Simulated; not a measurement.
System: a (100) slab cut from LaS (Fm-3m), ended by LaS planes, 8 atoms in the cell.

```cif
data_structure
_symmetry_space_group_name_H-M 'P 1'
_symmetry_Int_Tables_number 1
_cell_length_a 4.1594
_cell_length_b 4.1594
_cell_length_c 23.8235
_cell_angle_alpha 90.000
_cell_angle_beta 90.000
_cell_angle_gamma 90.000
_cell_volume 412.16
loop_
_atom_site_label
_atom_site_type_symbol
_atom_site_fract_x
_atom_site_fract_y
_atom_site_fract_z
_atom_site_occupancy
La1 La 0.00000 0.00000 0.32158 1
S1 S 0.50000 0.50000 0.31060 1
La2 La 0.50000 0.50000 0.43805 1
S2 S 0.00000 0.00000 0.43922 1
La3 La 0.00000 0.00000 0.56195 1
S3 S 0.50000 0.50000 0.56078 1
La4 La 0.50000 0.50000 0.67842 1
S4 S 0.00000 0.00000 0.68940 1
```

DFT PBE, spin-orbit coupling, plane waves, PAW, 8×8×1 k mesh, 420 eV cutoff, Gaussian smearing of 0.1 eV.

What does the potential across the slab give for the work function?

The work function is 2.13 eV, the same on both faces. The two vacuum levels agree, so the slab has no net dipole along its normal. The outermost atoms are 9.0 Å apart, which leaves 14.8 Å of vacuum in a cell 23.8 Å high.

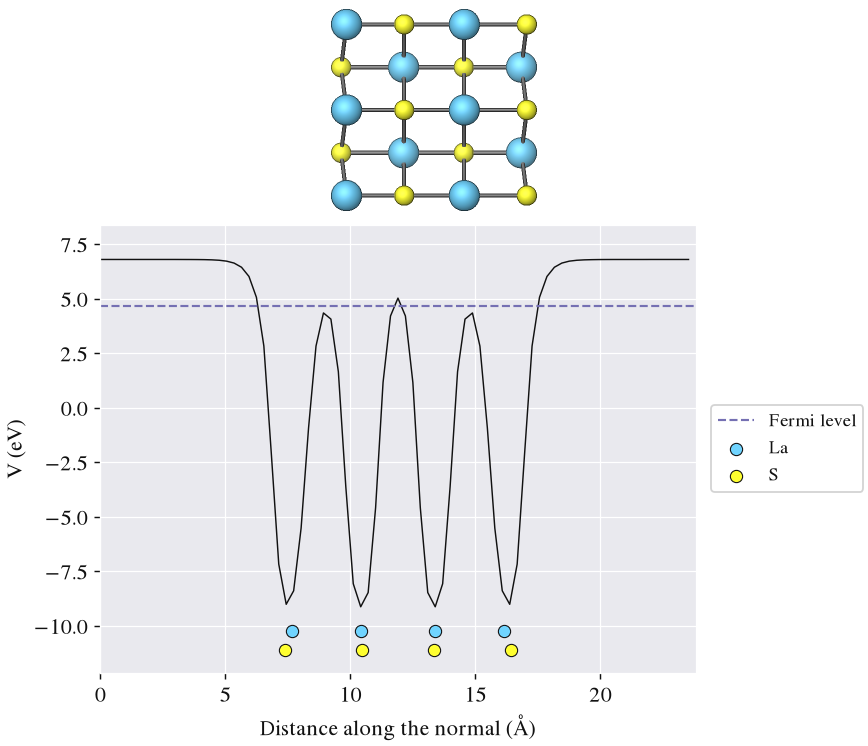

Plane-averaged electrostatic potential energy of an electron across the slab; circles at the bottom mark the heights of the atoms. The structure is drawn too.

Timing: the PBE single point with spin-orbit coupling behind this (8 atoms in its input) took 17 min on 2 threads of Arm Neoverse V1, with a peak memory of 3.7 GiB. Command: `dft run input.yaml --threads 2 --pin off --max-ram 5632MiB --backend cpu --events-out ev --progress --plain --runs-dir out`. The host was shared, so the time is rough. The program was a development build.
